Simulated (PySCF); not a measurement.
**Geometry relaxation of C2H6BrCuS (charge +1) (part 1 of 3)**

The run: geometry relaxation of C2H6BrCuS, charge +1, multiplicity 2. Method and program: BP86-D3(BJ)/def2-SVP geometry optimisation, gas phase (PySCF 2.14.0).

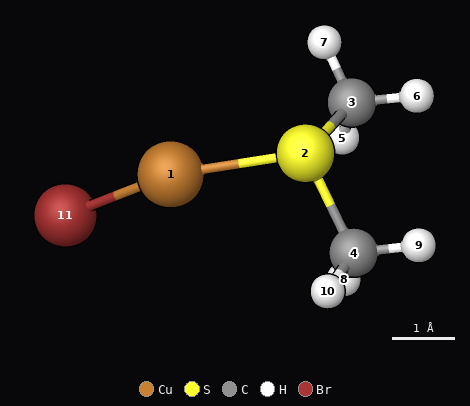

Figure 1. The structure as given in the input (ball-and-stick view, seen at a tilt; atoms are numbered from 1 in the order of the input). Sticks mark near contacts. Bond lengths as drawn: Br–Cu 2.25 Å, Cu–S 2.32 Å, C–H 1.09 Å and C–S 1.81 Å.

### The input
```
{"job": {"xc": "BP86", "basis": "def2-SVP", "d3": "d3bj", "grid": 1, "kind": "geom"}, "charge": 1, "multiplicity": 2}
Cu    -0.095796     1.103177    -2.043878
S     -0.191843     0.917534     0.261718
C      1.358233     0.108370     0.743618
C     -1.375819    -0.416493     0.588373
H      1.485185    -0.824217     0.200624
H      1.328164    -0.083812     1.814038
H      2.175270     0.789603     0.524843
H     -1.092821    -1.316429     0.049168
H     -1.388956    -0.610853     1.658939
H     -2.358752    -0.078499     0.273566
Br     0.181198     0.426739    -4.171752
```

The first line tells a small driver script what to run in PySCF; the rest is the geometry in Å.

Machine: 1 CPU thread, shared host.

Launched with:
```bash
OMP_NUM_THREADS=1 python <driver script> task.json out
```

### Log
```
step   0  E = -4692.32733578  max force = 0.013471
step   1  E = -4692.33021655  max force = 0.005624
step   2  E = -4692.33054019  max force = 0.001064
step   3  E = -4692.33061341  max force = 0.001654
step   4  E = -4692.33063260  max force = 0.001553
step   5  E = -4692.33060816  max force = 0.000516
step   6  E = -4692.33057401  max force = 0.000711
step   7  E = -4692.33059389  max force = 0.000533
step   8  E = -4692.33059139  max force = 0.000480
step   9  E = -4692.33059017  max force = 0.000452
step  10  E = -4692.33058954  max force = 0.000438
step  11  E = -4692.33058920  max force = 0.000431
step  12  E = -4692.33058908  max force = 0.000428
step  13  E = -4692.33058899  max force = 0.000426
step  14  E = -4692.33058890  max force = 0.000424
step  15  E = -4692.33058881  max force = 0.000423
step  16  E = -4692.33058872  max force = 0.000421
step  17  E = -4692.33058863  max force = 0.000419
step  18  E = -4692.33058859  max force = 0.000418
step  19  E = -4692.33058850  max force = 0.000416
step  20  E = -4692.33058840  max force = 0.000414
step  21  E = -4692.33058830  max force = 0.000412
step  22  E = -4692.33058820  max force = 0.000411
step  23  E = -4692.33058810  max force = 0.000409
step  24  E = -4692.33058800  max force = 0.000407
step  25  E = -4692.33058790  max force = 0.000406
step  26  E = -4692.33058779  max force = 0.000404
step  27  E = -4692.33058769  max force = 0.000402
step  28  E = -4692.33058767  max force = 0.000400
step  29  E = -4692.33058756  max force = 0.000399
step  30  E = -4692.33058745  max force = 0.000397
step  31  E = -4692.33058734  max force = 0.000395
step  32  E = -4692.33058722  max force = 0.000394
step  33  E = -4692.33058710  max force = 0.000392
step  34  E = -4692.33058698  max force = 0.000390
step  35  E = -4692.33058687  max force = 0.000389
step  36  E = -4692.33058675  max force = 0.000387
step  37  E = -4692.33058663  max force = 0.000385
step  38  E = -4692.33058650  max force = 0.000383
step  39  E = -4692.33058643  max force = 0.000382
step  40  E = -4692.33058630  max force = 0.000380
step  41  E = -4692.33058617  max force = 0.000378
step  42  E = -4692.33058605  max force = 0.000376
step  43  E = -4692.33058592  max force = 0.000375
step  44  E = -4692.33058579  max force = 0.000373
step  45  E = -4692.33058567  max force = 0.000371
optimisation converged
```

### Trajectory as extended XYZ (Å, eV, eV/Å), 46 frames, from step=0 to step=45
```
11
Properties=species:S:1:pos:R:3:forces:R:3 step=0 energy=-127684.73047
Cu   -0.0958    1.1032   -2.0439   -0.0016  -0.0430   0.2903
S    -0.1918    0.9175    0.2617    0.0225   0.0562  -0.5940
C     1.3582    0.1084    0.7436   -0.2019   0.2383  -0.1249
C    -1.3758   -0.4165    0.5884    0.1205   0.2939  -0.0966
H     1.4852   -0.8242    0.2006    0.0681  -0.5982  -0.3708
H     1.3282   -0.0838    1.8140   -0.0712  -0.0801   0.6927
H     2.1753    0.7896    0.5248    0.5196   0.4684  -0.1457
H    -1.0928   -1.3164    0.0492    0.1991  -0.5727  -0.3624
H    -1.3890   -0.6109    1.6589    0.0269  -0.0643   0.6906
H    -2.3588   -0.0785    0.2736   -0.6326   0.2494  -0.2068
Br    0.1812    0.4267   -4.1718   -0.0493   0.0521   0.2277
11
Properties=species:S:1:pos:R:3:forces:R:3 step=1 energy=-127684.80886
Cu   -0.2080    1.1158   -1.9607    0.0527   0.1714   0.0798
S    -0.1417    0.8994    0.2239   -0.0402  -0.0138   0.1787
C     1.4364    0.1218    0.6980    0.0668  -0.0461   0.0218
C    -1.3627   -0.4082    0.5749   -0.0289  -0.0897   0.0754
H     1.5794   -0.8298    0.1507    0.0043  -0.0074  -0.0224
H     1.4063   -0.0599    1.7909   -0.0052   0.0094  -0.0032
H     2.2479    0.8361    0.4645   -0.0085   0.0322  -0.0283
H    -1.1006   -1.3333    0.0256   -0.0057  -0.0078  -0.0059
H    -1.3654   -0.5947    1.6672    0.0042   0.0123   0.0069
H    -2.3552   -0.0338    0.2612    0.0003   0.0316  -0.0135
Br   -0.1170    0.2988   -3.9983   -0.0398  -0.0920  -0.2892
11
Properties=species:S:1:pos:R:3:forces:R:3 step=2 energy=-127684.81766
Cu   -0.2154    1.1302   -1.9654    0.0546   0.0484   0.0018
S    -0.1376    0.8879    0.2322   -0.0533  -0.0240   0.0547
C     1.4492    0.1153    0.6906    0.0302  -0.0187  -0.0026
C    -1.3630   -0.4172    0.5923   -0.0058  -0.0372   0.0341
H     1.5952   -0.8332    0.1383    0.0006   0.0011  -0.0122
H     1.4279   -0.0670    1.7837    0.0062  -0.0001  -0.0115
H     2.2498    0.8403    0.4503   -0.0069   0.0049  -0.0158
H    -1.1112   -1.3449    0.0422   -0.0009   0.0025  -0.0026
H    -1.3621   -0.5995    1.6853    0.0059   0.0087   0.0003
H    -2.3527   -0.0323    0.2808    0.0065   0.0099  -0.0033
Br   -0.1607    0.3325   -4.0324   -0.0373   0.0046  -0.0429
11
Properties=species:S:1:pos:R:3:forces:R:3 step=3 energy=-127684.81965
Cu   -0.2263    1.1562   -1.9558    0.0342  -0.0128  -0.0203
S    -0.1348    0.8748    0.2467   -0.0482  -0.0171  -0.0276
C     1.4631    0.1040    0.6721   -0.0057   0.0088  -0.0231
C    -1.3609   -0.4296    0.6138    0.0109   0.0116  -0.0009
H     1.6066   -0.8376    0.1074   -0.0044   0.0009  -0.0054
H     1.4611   -0.0858    1.7638    0.0126  -0.0092  -0.0082
H     2.2510    0.8400    0.4224    0.0013  -0.0111  -0.0045
H    -1.1185   -1.3571    0.0592    0.0005   0.0048   0.0000
H    -1.3523   -0.6102    1.7068    0.0004  -0.0023  -0.0006
H    -2.3491   -0.0354    0.3084    0.0017  -0.0075   0.0055
Br   -0.2204    0.3930   -4.0468   -0.0033   0.0338   0.0851
11
Properties=species:S:1:pos:R:3:forces:R:3 step=4 energy=-127684.82018
Cu   -0.2268    1.1766   -1.9405    0.0132  -0.0129  -0.0151
S    -0.1382    0.8704    0.2587   -0.0393  -0.0061  -0.0281
C     1.4657    0.0970    0.6558   -0.0116   0.0085  -0.0303
C    -1.3619   -0.4363    0.6259    0.0141   0.0233  -0.0103
H     1.6023   -0.8378    0.0781   -0.0019  -0.0018   0.0006
H     1.4809   -0.1040    1.7451    0.0115  -0.0103  -0.0021
H     2.2479    0.8374    0.4009    0.0060  -0.0122   0.0014
H    -1.1228   -1.3610    0.0656    0.0018   0.0026  -0.0010
H    -1.3476   -0.6206    1.7181    0.0009  -0.0058  -0.0006
H    -2.3514   -0.0399    0.3271    0.0005  -0.0080   0.0057
Br   -0.2287    0.4304   -4.0369    0.0049   0.0226   0.0798
11
Properties=species:S:1:pos:R:3:forces:R:3 step=5 energy=-127684.81951
Cu   -0.2278    1.2211   -1.9010   -0.0266   0.0138  -0.0020
S    -0.1476    0.8683    0.2864    0.0079   0.0120   0.0113
C     1.4657    0.0839    0.6204   -0.0061  -0.0027  -0.0235
C    -1.3632   -0.4462    0.6460    0.0081   0.0163  -0.0211
H     1.5832   -0.8358    0.0150    0.0001  -0.0060   0.0049
H     1.5172   -0.1455    1.7028    0.0018  -0.0061   0.0052
H     2.2414    0.8287    0.3588    0.0071  -0.0064   0.0066
H    -1.1274   -1.3608    0.0682   -0.0004  -0.0023  -0.0014
H    -1.3354   -0.6467    1.7351    0.0023  -0.0089  -0.0001
H    -2.3571   -0.0486    0.3648   -0.0020  -0.0037   0.0042
Br   -0.2294    0.4938   -3.9984    0.0078  -0.0059   0.0159
11
Properties=species:S:1:pos:R:3:forces:R:3 step=6 energy=-127684.81858
Cu   -0.2344    1.2472   -1.8783   -0.0366   0.0268  -0.0014
S    -0.1497    0.8714    0.3029    0.0336   0.0100   0.0278
C     1.4656    0.0766    0.6043    0.0004  -0.0074  -0.0076
C    -1.3609   -0.4490    0.6518   -0.0022   0.0024  -0.0213
H     1.5710   -0.8356   -0.0146   -0.0015  -0.0040   0.0022
H     1.5322   -0.1686    1.6825   -0.0030  -0.0030   0.0033
H     2.2417    0.8210    0.3425    0.0032  -0.0030   0.0047
H    -1.1271   -1.3550    0.0597   -0.0022  -0.0015  -0.0013
H    -1.3251   -0.6652    1.7376    0.0020  -0.0074  -0.0004
H    -2.3577   -0.0502    0.3830   -0.0018  -0.0007   0.0043
Br   -0.2361    0.5195   -3.9734    0.0080  -0.0123  -0.0104
11
Properties=species:S:1:pos:R:3:forces:R:3 step=7 energy=-127684.81912
Cu   -0.2315    1.2322   -1.8915   -0.0274   0.0220  -0.0014
S    -0.1481    0.8717    0.2932    0.0216   0.0092   0.0227
C     1.4651    0.0813    0.6151   -0.0008  -0.0062  -0.0120
C    -1.3616   -0.4460    0.6460    0.0005   0.0039  -0.0183
H     1.5774   -0.8356    0.0043   -0.0015  -0.0043   0.0019
H     1.5210   -0.1552    1.6959   -0.0011  -0.0040   0.0022
H     2.2427    0.8247    0.3551    0.0033  -0.0036   0.0037
H    -1.1259   -1.3562    0.0612   -0.0016  -0.0014  -0.0013
H    -1.3308   -0.6549    1.7335    0.0022  -0.0072  -0.0002
H    -2.3570   -0.0484    0.3704   -0.0016  -0.0012   0.0039
Br   -0.2319    0.4985   -3.9852    0.0065  -0.0072  -0.0012
11
Properties=species:S:1:pos:R:3:forces:R:3 step=8 energy=-127684.81906
Cu   -0.2335    1.2365   -1.8891   -0.0247   0.0205  -0.0022
S    -0.1472    0.8733    0.2951    0.0223   0.0074   0.0234
C     1.4652    0.0806    0.6151    0.0000  -0.0068  -0.0081
C    -1.3605   -0.4454    0.6443   -0.0020  -0.0006  -0.0162
H     1.5763   -0.8355    0.0030   -0.0023  -0.0038   0.0009
H     1.5207   -0.1578    1.6955   -0.0014  -0.0038  -0.0004
H     2.2442    0.8232    0.3567    0.0016  -0.0029   0.0024
H    -1.1247   -1.3539    0.0568   -0.0017  -0.0005  -0.0014
H    -1.3295   -0.6578    1.7311    0.0023  -0.0063  -0.0006
H    -2.3563   -0.0476    0.3701   -0.0012  -0.0002   0.0036
Br   -0.2351    0.4966   -3.9806    0.0070  -0.0031  -0.0015
11
Properties=species:S:1:pos:R:3:forces:R:3 step=9 energy=-127684.81902
Cu   -0.2344    1.2392   -1.8878   -0.0232   0.0183  -0.0030
S    -0.1467    0.8741    0.2962    0.0206   0.0072   0.0229
C     1.4654    0.0801    0.6151    0.0001  -0.0070  -0.0076
C    -1.3601   -0.4452    0.6433   -0.0026  -0.0017  -0.0153
H     1.5759   -0.8355    0.0023   -0.0023  -0.0038   0.0004
H     1.5205   -0.1593    1.6954   -0.0010  -0.0041  -0.0005
H     2.2448    0.8225    0.3576    0.0015  -0.0027   0.0020
H    -1.1243   -1.3529    0.0545   -0.0015  -0.0002  -0.0017
H    -1.3290   -0.6594    1.7298    0.0023  -0.0060  -0.0007
H    -2.3560   -0.0471    0.3699   -0.0010   0.0001   0.0035
Br   -0.2365    0.4957   -3.9782    0.0071  -0.0001  -0.0001
11
Properties=species:S:1:pos:R:3:forces:R:3 step=10 energy=-127684.81900
Cu   -0.2348    1.2407   -1.8871   -0.0225   0.0174  -0.0027
S    -0.1465    0.8744    0.2968    0.0198   0.0063   0.0222
C     1.4654    0.0799    0.6151    0.0002  -0.0068  -0.0073
C    -1.3599   -0.4451    0.6428   -0.0027  -0.0016  -0.0146
H     1.5756   -0.8355    0.0018   -0.0023  -0.0035   0.0005
H     1.5204   -0.1602    1.6953   -0.0008  -0.0041  -0.0010
H     2.2451    0.8221    0.3581    0.0011  -0.0031   0.0020
H    -1.1242   -1.3524    0.0533   -0.0014  -0.0001  -0.0018
H    -1.3288   -0.6603    1.7291    0.0022  -0.0059  -0.0011
H    -2.3558   -0.0469    0.3698   -0.0008   0.0001   0.0035
Br   -0.2371    0.4955   -3.9770    0.0072   0.0013   0.0004
11
Properties=species:S:1:pos:R:3:forces:R:3 step=11 energy=-127684.81900
Cu   -0.2350    1.2414   -1.8868   -0.0222   0.0170  -0.0024
S    -0.1464    0.8746    0.2971    0.0191   0.0056   0.0217
C     1.4655    0.0797    0.6151    0.0000  -0.0067  -0.0072
C    -1.3598   -0.4451    0.6426   -0.0027  -0.0014  -0.0142
H     1.5755   -0.8355    0.0016   -0.0023  -0.0035   0.0004
H     1.5204   -0.1606    1.6952   -0.0007  -0.0042  -0.0011
H     2.2453    0.8219    0.3584    0.0011  -0.0032   0.0020
H    -1.1241   -1.3521    0.0527   -0.0014   0.0001  -0.0018
H    -1.3287   -0.6608    1.7288    0.0022  -0.0058  -0.0015
H    -2.3558   -0.0467    0.3698   -0.0004   0.0001   0.0035
Br   -0.2375    0.4954   -3.9764    0.0072   0.0019   0.0006
11
Properties=species:S:1:pos:R:3:forces:R:3 step=12 energy=-127684.81899
Cu   -0.2351    1.2418   -1.8866   -0.0220   0.0166  -0.0027
S    -0.1463    0.8747    0.2973    0.0188   0.0060   0.0217
C     1.4655    0.0797    0.6152    0.0000  -0.0068  -0.0073
C    -1.3598   -0.4451    0.6424   -0.0027  -0.0016  -0.0142
H     1.5755   -0.8355    0.0015   -0.0023  -0.0036   0.0003
H     1.5203   -0.1609    1.6952   -0.0006  -0.0043  -0.0008
H     2.2453    0.8218    0.3585    0.0012  -0.0030   0.0019
H    -1.1241   -1.3520    0.0524   -0.0013   0.0000  -0.0019
H    -1.3286   -0.6610    1.7286    0.0022  -0.0058  -0.0012
H    -2.3557   -0.0467    0.3698   -0.0006   0.0002   0.0035
Br   -0.2376    0.4954   -3.9761    0.0072   0.0023   0.0009
11
Properties=species:S:1:pos:R:3:forces:R:3 step=13 energy=-127684.81899
Cu   -0.2351    1.2420   -1.8865   -0.0219   0.0165  -0.0026
S    -0.1463    0.8747    0.2973    0.0187   0.0058   0.0216
C     1.4655    0.0796    0.6152    0.0000  -0.0068  -0.0073
C    -1.3598   -0.4451    0.6424   -0.0027  -0.0016  -0.0141
H     1.5755   -0.8354    0.0014   -0.0023  -0.0036   0.0003
H     1.5203   -0.1610    1.6952   -0.0006  -0.0043  -0.0009
H     2.2454    0.8218    0.3585    0.0012  -0.0031   0.0019
H    -1.1241   -1.3519    0.0522   -0.0013   0.0001  -0.0019
H    -1.3286   -0.6611    1.7285    0.0022  -0.0058  -0.0013
H    -2.3557   -0.0467    0.3697   -0.0005   0.0002   0.0035
Br   -0.2377    0.4953   -3.9760    0.0072   0.0025   0.0009
11
Properties=species:S:1:pos:R:3:forces:R:3 step=14 energy=-127684.81899
Cu   -0.2352    1.2422   -1.8864   -0.0218   0.0163  -0.0028
S    -0.1462    0.8748    0.2974    0.0185   0.0059   0.0216
C     1.4655    0.0796    0.6152    0.0000  -0.0068  -0.0073
C    -1.3597   -0.4451    0.6423   -0.0027  -0.0016  -0.0141
H     1.5754   -0.8354    0.0014   -0.0022  -0.0036   0.0002
H     1.5203   -0.1611    1.6952   -0.0006  -0.0044  -0.0008
H     2.2454    0.8217    0.3586    0.0013  -0.0030   0.0018
H    -1.1241   -1.3518    0.0520   -0.0013   0.0000  -0.0020
H    -1.3285   -0.6613    1.7284    0.0022  -0.0058  -0.0012
H    -2.3557   -0.0466    0.3697   -0.0006   0.0002   0.0034
Br   -0.2377    0.4953   -3.9758    0.0072   0.0027   0.0011
```

Run time: the BP86-D3(BJ)/def2-SVP geometry optimisation behind this (11 atoms in its input) took 8.5 min of wall time on one thread of Arm Neoverse V2, with a peak memory of 0.69 GiB. The machine was shared with other jobs.
